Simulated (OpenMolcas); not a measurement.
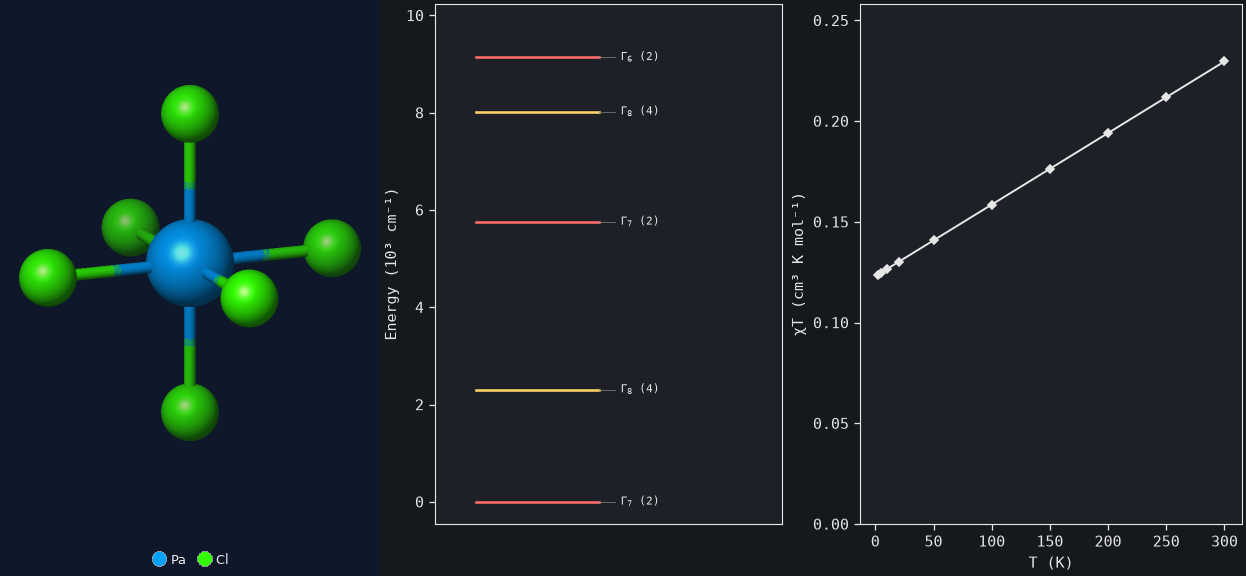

Pa⁴⁺ (5f) as a dopant in Cs₂ZrCl₆, a cluster with its 6 nearest Cl⁻ at 2.585 Å (octahedron) embedded in model potentials and point charges; the geometry was set, not optimised, and its levels and susceptibility. Labels give the representation in O, Td, D4 or D3 as the site allows (double group for half-integer spin) where it could be assigned and, in brackets, the degeneracy; spin-free states, where drawn, share the zero of the spin-orbit levels. The calculation used state-averaged CASSCF, active space 1 electron in the shell 5f, basis ANO-RCC-VDZP on all atoms, DKH2 scalar Hamiltonian, spin-orbit coupling by RASSI with atomic mean-field integrals (OpenMolcas). Powder susceptibility by Van Vleck's formula.

Give the ground level and the first gap.

The ground level is Γ₇, a Kramers doublet, 100 % from states of spin multiplicity 2, effective J = 2.62, with |mJ| = 3/2 the largest share (82 %). Its principal g values are 1.15, 1.15 and 1.15, isotropic. The next level lies at 2,310 cm⁻¹ (Γ₈). The lowest J multiplet spreads over 2,310 cm⁻¹. χT is 0.124 cm³ K mol⁻¹ at 2 K and 0.230 at 300 K, an effective moment of 1.36 μB. The active orbitals hold 94 to 100 % metal character (Löwdin), and the Mulliken charge of the metal is +1.61.

Known limits: covalent bonds, ligand orbitals missing from the active space; the geometry is set by hand, with no relaxation and no charge compensation.

Timing: the OpenMolcas run behind this (15 atoms in its input) took 23 s (wall time) on one thread of Intel Xeon Platinum 8488C (Sapphire Rapids). Command: `OMP_NUM_THREADS=1 MOLCAS_MEM=2457 MOLCAS_PROJECT=a pymolcas a.inp > a.log`. The host was shared with other jobs, which can slow a run.
